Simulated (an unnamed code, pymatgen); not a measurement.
## Powder pattern of ZnCd

Space group Pm-3m (no. 221), a = 3.3963 Å.

```
site  atom    x    y    z
  1b    Cd  1/2  1/2  1/2
  1a    Zn    0    0    0
```

The structure is made up (other elements in a known structure type) and was relaxed with DFT (PBE) in that symmetry; it need not be stable.

Q: Which lines appear with Cu Kα (mean) X-rays, λ = 1.54184 Å between 0° and 80°, and how strong are they (lines of intensity 1 or more; no thermal factor)?

| 2θ (°) | d (Å) | I | hkl |
| --- | --- | --- | --- |
| 26.240 | 3.3963 | 6.9 | 100 |
| 37.448 | 2.4016 | 100.0 | 110 |
| 46.302 | 1.9609 | 1.9 | 111 |
| 53.998 | 1.6982 | 16.6 | 200 |
| 61.003 | 1.5189 | 2.5 | 210 |
| 67.560 | 1.3865 | 32.6 | 211 |
| 79.885 | 1.2008 | 10.0 | 220 |

The strongest lines are 110 at 37.45°, 211 at 67.56° and 200 at 54.00°. These are simulated lines (pymatgen; kinematic powder X-ray diffraction, neutral independent atoms without anomalous dispersion, Lorentz-polarisation factor of an unpolarised beam without monochromator).

Intensity goes as |F|² × multiplicity × Lorentz-polarisation factor, with F = Σ f exp(−B s²) × Σ exp 2πi(hx + ky + lz) over the elements, s = sin θ/λ (f in electrons):

| hkl | s (Å⁻¹) | Cd: f·T × phase sum | Zn: f·T × phase sum | abs F | m | LP | I |
| --- | --- | --- | --- | --- | --- | --- | --- |
| 110 | 0.208 | 38.46 × (1.00) | 24.00 × (1.00) | 62.5 | 12 | 16.7 | 100.0 |
| 220 | 0.416 | 27.84 × (1.00) | 16.96 × (1.00) | 44.8 | 12 | 3.3 | 10.0 |
| 200 | 0.294 | 33.50 × (1.00) | 20.88 × (1.00) | 54.4 | 6 | 7.3 | 16.6 |

For 110, |F| is 100 % of what all atoms in phase would give; for 220 it is 100 %.

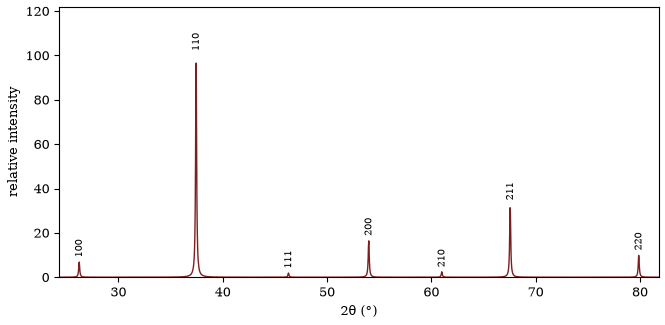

The lines, drawn with a common width; the strongest carry their indices.

Run times and hardware (ZnCd), all on 4 threads of Arm Neoverse V2, shared host:

| program | run | level | atoms | k-mesh | cutoff | wall time |
| --- | --- | --- | --- | --- | --- | --- |
| pymatgen | X-ray powder pattern | – | – | – | – | 1.1 s |
| unnamed code | cell relaxation | PBE | 2 | 8×8×8 | 420 eV | 1.7 s |

[Logs are printed without paths, hosts, clocks, repeated set-up lines and the standing remarks that a program may print on its own settings, such as how far it seeks lower states.]

[A formula made up here can match a known compound.]
